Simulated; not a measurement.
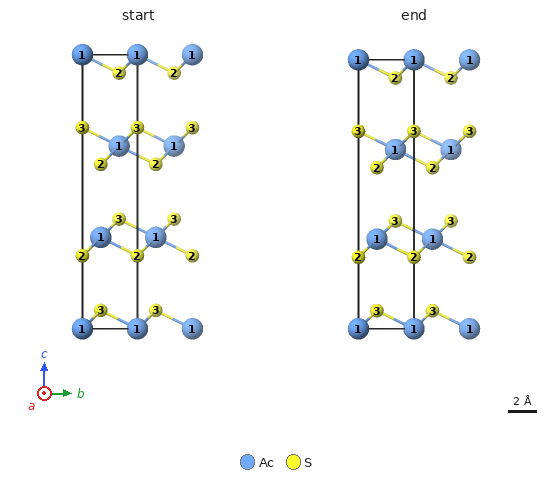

The structure of crystalline AcS₂ (built on the CdCl2 type) (coarse preliminary run) before (left) and after (right) a relaxation, at one scale.

A ball-and-stick model of the conventional cell (3 times the calculation's cell), repeated 1 × 2 × 1 with one cell outlined, seen along the a axis. Lengths and directions refer to the drawn axes.

Case: volume 40.720 Å^3/atom.

The calculation used DFT PBE, scalar-relativistic, plane waves, PAW.

The input:
```yaml
crystal:
  lattice:
    - [2.3055246955, 1.3310953036, 6.6343012544]
    - [-2.3055246955, 1.3310953036, 6.6343012544]
    - [0.0, -2.6621906071, 6.6343012544]
  atoms:
    - { symbol: Ac, position: [0.0, 0.0, 0.0] }
    - { symbol: S, position: [0.2662388652, 0.2662388652, 0.2662388652] }
    - { symbol: S, position: [0.7337611348, 0.7337611348, 0.7337611348] }
basis:
  ecutwfc: 600
  ecutrho_ratio: 5
kpoints:
  mp_grid: { grid: [6, 6, 6] }
hamiltonian:
  xc: pbe
scf:
  occupations: { method: gaussian, width: 0.05 }
output:
  forces: true
  stress: true
  eigenvalues: true
relax:
  f_tol: 0.01
  max_steps: 40
  cell: { stress_tol: 0.1, fix: [volume] }
```

### Summarise the run.

The largest moves relative to the cell, 0.008 Å, are those of S2 and S3. S3 goes along +c. Ac stays in place. The drawn cell changes at constant volume: a = b 4.611 → 4.655 Å (+1.0 %), c 19.903 → 19.527 Å (−1.9 %). Among the contacts that change: Ac1–S2 2.978 → 2.993 Å. The space group stays R-3m (No. 166). After 2 accepted moves (3 points after the start) the energy has fallen by 1.3 meV per atom. Largest force component: 0.032 eV/Å at the start, 0.00047 eV/Å at the end. Pressure: −0.25 GPa at the start and −0.83 GPa at the end. The SCF was repeated once at an unchanged geometry on a basis and grid sized afresh for the cell, which shifted the energy by less than 0.05 meV per atom at most.

Time and hardware: the PBE fixed-volume relaxation behind this (3 atoms in its input) needed 36 s of wall time on 2 threads (processor not recorded). The program was a development build.
